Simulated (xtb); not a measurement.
# CH5BrSeSi (SMILES C[Se][SiH2]Br): GFN0-xTB

Aim: the vertical singlet–triplet gap of CH5BrSeSi at GFN0-xTB, from 2 runs. 

The results are computed with xtb 6.7.1.

18 further runs of the same task are left out: 18 set aside as unsound or not needed.

## 1. The structure to begin with

CH5BrSeSi: 9 atoms, total charge 0, spin state singlet. As SMILES, `C[Se][SiH2]Br`. The shape comes from GFN2-xTB, which is rough for such elements, and wasn't checked as a minimum. This is one conformer, not always the lowest.

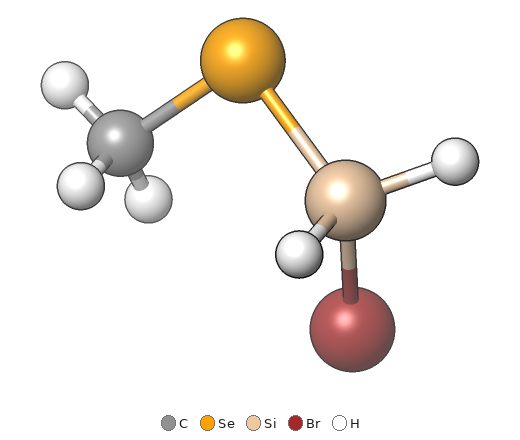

Viewed from a chosen angle; carbon grey, selenium orange, silicon light orange, bromine red, hydrogen white.

## 2. Energy and gradient at GFN0-xTB

.CHRG reads:

```
0
```

.UHF reads:

```
0
```

start.xyz reads:

```xyz
9

C     -0.41409000     1.56055000     0.10563000
Se     1.19633000     0.67057000    -0.56945000
Si     0.63782000    -1.46818000    -0.06069000
Br    -1.45651000    -1.88981000    -0.66877000
H     -0.48493000     1.42099000     1.18200000
H     -0.30825000     2.61700000    -0.12446000
H     -1.29190000     1.15715000    -0.39484000
H      1.48182000    -2.34888000    -0.84319000
H      0.63972000    -1.71940000     1.37377000
```

On the command line:

```bash
xtb start.xyz --gfn 0 --grad > out.txt
```

Output:

```text
* xtb version 6.7.1
[...]
          :  # basis functions                  44          :
[...]
          :  # electrons                        26          :
[...]
 Zeroth order Hamiltonian       ...        0 min,  0.000 sec (  9.703%)
[...]
         ::                     SUMMARY                     ::
         :::::::::::::::::::::::::::::::::::::::::::::::::::::
         :: total energy             -13.679699597236 Eh    ::
         :: gradient norm              0.020305367963 Eh/a0 ::
         :: HOMO-LUMO gap              4.009347540801 eV    ::
         ::.................................................::
         :: H0 energy                -13.705707007192 Eh    ::
         :: repulsion energy           0.107712414567 Eh    ::
         :: electrostat energy        -0.079162050896 Eh    ::
         :: -> Gsolv                   0.000000000000 Eh    ::
         ::    -> Gsasa                0.000000000000 Eh    ::
         ::    -> Gshift               0.000000000000 Eh    ::
         :: dispersion energy         -0.002542953714 Eh    ::
         :: short-range corr.          0.000000000000 Eh    ::
         :: add. restraining           0.000000000000 Eh    ::
         :: total charge              -0.000000000000 e     ::
         :::::::::::::::::::::::::::::::::::::::::::::::::::::
[...]
        13        2.0000           -0.4063732             -11.0580 (HOMO)
        14                         -0.2590324              -7.0486 (LUMO)
[...]
     #   Z          covCN         q      C6AA      α(0)
     1   6 C        3.741    -0.262    28.951     7.768
     2  34 Se       1.848    -0.272   236.740    26.883
     3  14 Si       3.545     0.535   137.812    21.830
     4  35 Br       0.834    -0.309   189.022    22.181
     5   1 H        0.925     0.131     1.530     1.934
     6   1 H        0.925     0.147     1.413     1.859
     7   1 H        0.925     0.150     1.395     1.847
     8   1 H        0.922    -0.056     4.240     3.220
     9   1 H        0.920    -0.063     4.420     3.288
[...]
     #   Z sym  total        # sym  WBO       # sym  WBO       # sym  WBO
 ---------------------------------------------------------------------------
     1   6 C    3.968 --     2 Se   0.999     5 H    0.977     6 H    0.976
                             7 H    0.972
     2  34 Se   2.072 --     1 C    0.999     3 Si   0.977
     3  14 Si   3.915 --     4 Br   1.147     2 Se   0.977     8 H    0.872
                             9 H    0.870
     4  35 Br   1.238 --     3 Si   1.147
     5   1 H    0.983 --     1 C    0.977
     6   1 H    0.986 --     1 C    0.976
     7   1 H    0.983 --     1 C    0.972
     8   1 H    0.920 --     3 Si   0.872
     9   1 H    0.919 --     3 Si   0.870
 ---------------------------------------------------------------------------
[...]
          | TOTAL ENERGY              -13.679699597236 Eh   |
          | GRADIENT NORM               0.020305367963 Eh/α |
          | HOMO-LUMO GAP               4.009347540801 eV   |
           -------------------------------------------------
[...]
```

Standard error:

```text
normal termination of xtb
```

Wall time 0.029 s (1 thread of Intel Xeon Platinum 8375C at 2.90GHz (Ice Lake), shared host).

## 3. The triplet at the same level

.CHRG is that of step 2.

.UHF reads:

```
2
```

mol.xyz reads:

```xyz
9
start
C     -0.414090     1.560550     0.105630
Se     1.196330     0.670570    -0.569450
Si     0.637820    -1.468180    -0.060690
Br    -1.456510    -1.889810    -0.668770
H     -0.484930     1.420990     1.182000
H     -0.308250     2.617000    -0.124460
H     -1.291900     1.157150    -0.394840
H      1.481820    -2.348880    -0.843190
H      0.639720    -1.719400     1.373770
```

On the command line:

```bash
xtb mol.xyz --grad --gfn 0 > mol.out 2> xtb.err
```

Output, shortened:

```text
* xtb version 6.7.1
[...]
          :  # basis functions                  44          :
[...]
          :  # electrons                        26          :
[...]
 Zeroth order Hamiltonian       ...        0 min,  0.000 sec (  9.463%)
[...]
         ::                     SUMMARY                     ::
         :::::::::::::::::::::::::::::::::::::::::::::::::::::
         :: total energy             -13.532359665419 Eh    ::
         :: gradient norm              0.072386846657 Eh/a0 ::
         :: HOMO-LUMO gap              0.495812305352 eV    ::
         ::.................................................::
         :: H0 energy                -13.558367075376 Eh    ::
         :: repulsion energy           0.107712414567 Eh    ::
         :: electrostat energy        -0.079162050896 Eh    ::
         :: -> Gsolv                   0.000000000000 Eh    ::
         ::    -> Gsasa                0.000000000000 Eh    ::
         ::    -> Gshift               0.000000000000 Eh    ::
         :: dispersion energy         -0.002542953714 Eh    ::
         :: short-range corr.          0.000000000000 Eh    ::
         :: add. restraining           0.000000000000 Eh    ::
         :: total charge              -0.000000000000 e     ::
         :::::::::::::::::::::::::::::::::::::::::::::::::::::
[...]
        14        0.9999           -0.2590324              -7.0486 (HOMO)
        15        0.0001           -0.2408116              -6.5528 (LUMO)
[...]
          | TOTAL ENERGY              -13.532359665419 Eh   |
          | GRADIENT NORM               0.072386846657 Eh/α |
          | HOMO-LUMO GAP               0.495812305352 eV   |
           -------------------------------------------------
[...]
```

Standard error:

```text
normal termination of xtb
```

It took 0.033 s on 1 thread of Intel Xeon Platinum 8375C at 2.90GHz (Ice Lake), shared host.

## 4. Summary of results

Level: GFN0-xTB.

```
                                        quantity         value
                           singlet: total energy  -13.67970 Eh
                          singlet: dipole moment        1.61 D
                            singlet: HOMO energy     -11.06 eV
                            singlet: LUMO energy      -7.05 eV
                          singlet: HOMO–LUMO gap       4.01 eV
                      singlet: dispersion energy  -6.68 kJ/mol
               singlet: largest force on an atom    0.694 eV/Å
         singlet: mean polarisability (D4 model)    90.8 bohr³
                           triplet: total energy  -13.53236 Eh
                          triplet: dipole moment        3.23 D
            triplet: HOMO energy (partly filled)      -7.05 eV
                            triplet: LUMO energy      -6.55 eV
                      triplet: dispersion energy  -6.68 kJ/mol
               triplet: largest force on an atom    2.625 eV/Å
         triplet: mean polarisability (D4 model)    90.8 bohr³
vertical energy of the triplet above the singlet      4.009 eV
```

**Reading.** The method runs without spin polarisation, so open shells lack the exchange term that lowers high spin: such gaps come out too high and can have the wrong sign. The largest force (singlet) is 0.69 eV/Å: the shape isn't a stationary point for this species at this level. At this shape the triplet lies 4.01 eV (92 kcal/mol) above the singlet.
